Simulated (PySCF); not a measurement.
```csv
atom,x (Å),y (Å),z (Å)
Ni,0.0000,0.0000,-0.4329
F,0.0000,0.0000,1.3201
```

⟨S²⟩ = 0.85, above the pure value of 0.75.

The calculation used PBE0/def2-TZVPP, non-relativistic Hamiltonian with scalar-relativistic core potentials where named, at a bond length of 1.753 Å in PySCF 2.14.0.

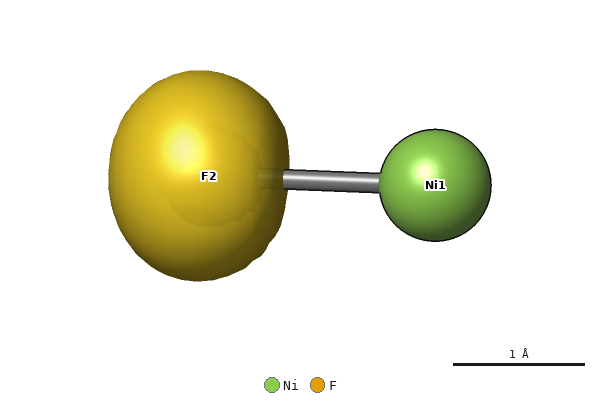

NiF (doublet). Isosurface of the ELF at 0.75 (yellow), seen from one side. Only the valence region is drawn (cores and ρ < 0.01 e/Å³ removed).

### Identify the bonds, lone pairs and shells in this picture.

The ELF exceeds this value in one region wrapped around F (its valence shell).

Values along some short contacts:
Ni–F (1.75 Å): the ELF peaks at about 0.85 in the valence shell of F, 0.5 Å from its nucleus, and is about 0.15 at the midpoint.
